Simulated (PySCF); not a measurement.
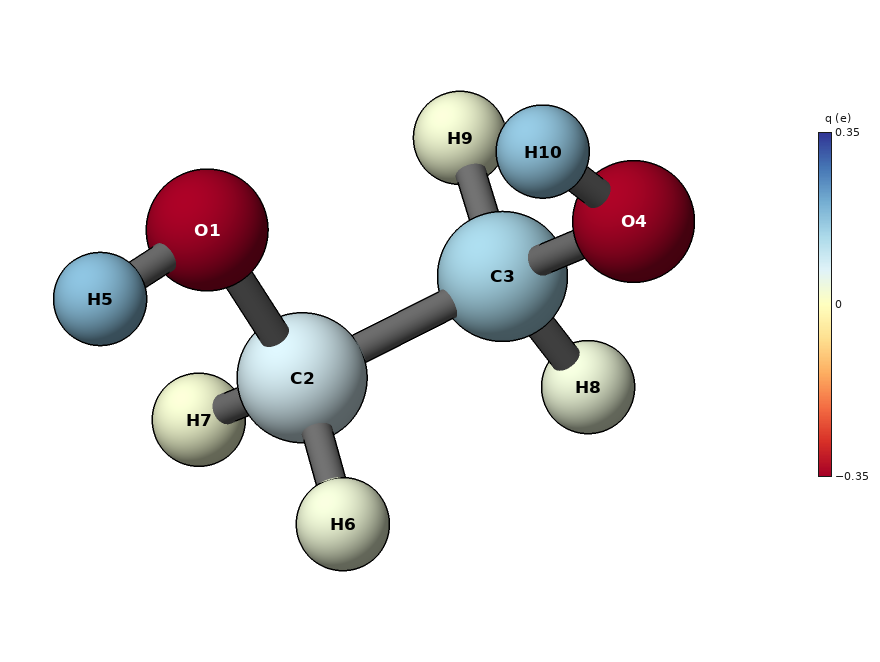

Atoms are coloured by their Mulliken charges. The computed structure is the end point of a PBE0-D3(BJ)/def2-SVP optimisation. No frequency run is at hand to confirm it as a minimum. Method: PBE0/def2-SVP, gas phase (PySCF 2.14.0).

Which atom carries the highest charge (most positive or least negative)?

Answer. H5 (0.18 e).

And the lowest?

Answer. O1 (−0.35 e).

Give the Mulliken charges atom by atom.

```
atom  value (e)
  O1      −0.35
  C2       0.08
  C3       0.14
  O4      −0.34
  H5       0.18
  H6       0.03
  H7       0.02
  H8       0.03
  H9       0.03
 H10       0.17
```

Mulliken values depend strongly on the basis set and can even reverse the polarity of a bond.

Timing: the PBE0/def2-SVP NMR shielding run behind this (10 atoms in its input) needed 4.2 s on one thread (processor not recorded).
